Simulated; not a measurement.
# Geometry relaxation, with input and output: AlAsH

System: AlAsH (slab, 3 atoms in the cell).
Method: DFT PBE+D3(BJ), scalar-relativistic, plane waves, PAW.

The input holds or restrains some coordinates.

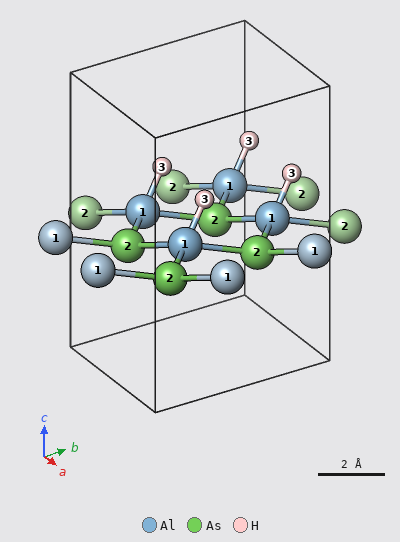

Fig. 1: The structure as given in the input (ball-and-stick view of the 2 × 2 repeat of the cell, with the vacuum cut short, seen slightly off an axis; neighbours outside the cell are drawn fainter; atoms are numbered from 1 in the order of the input).

### Input
```yaml
crystal:
  lattice:
    - [4.0383475519, 0.0, 0.0]
    - [-2.019173776, 3.4973115693, 0.0]
    - [0.0, 0.0, 15.9596778657]
  atoms:
    - { symbol: Al, position: [0.3333333333, 0.6666666667, 0.2794340778] }
    - { symbol: As, position: [0.6666666667, 0.3333333333, 0.2506316251] }
    - { symbol: H, position: [0.3333333333, 0.8888888889, 0.3571298815], spin: 1.0 }
basis:
  ecutwfc: 420
kpoints:
  mp_grid: { grid: [9, 9, 1] }
hamiltonian:
  xc: pbe
  dispersion: d3bj
scf:
  occupations: { method: gaussian, width: 0.05 }
output:
  forces: true
  eigenvalues: true
  populations: true
magnetization:
  spin_polarized: true
relax:
  adjacent_minimum: "off"
  f_tol: 0.025
  max_steps: 30
  constraints: [{ sites: [] }, { sites: [2], fix: xy }]
efield:
  axis: 3
  dipole_correction: true
  ramp_width: 0.04
```

Machine: 1 thread of Intel Xeon (Granite Rapids), 32 GiB of memory available, shared host.

Launch command:
```bash
dft run input.yaml --threads 1 --pin off --max-ram 3072MiB --backend cpu --events-out ev --progress --plain --runs-dir out
```

### The program's output
```
Error: invalid value for `relax.constraints`: `sites: []` names no atom of the resolved cell
```

### Outcome

| quantity | value |
| --- | --- |
| outcome | refused by the program |

The program refused the input: “invalid value for `relax.constraints`: `sites: []` names no atom of the resolved cell”

The PBE+D3(BJ) relaxation behind this (3 atoms in its input) lasted 0.05 s of wall time on one thread of Intel Xeon 6975P-C (Granite Rapids). The machine was shared with other jobs. The program was a development build.
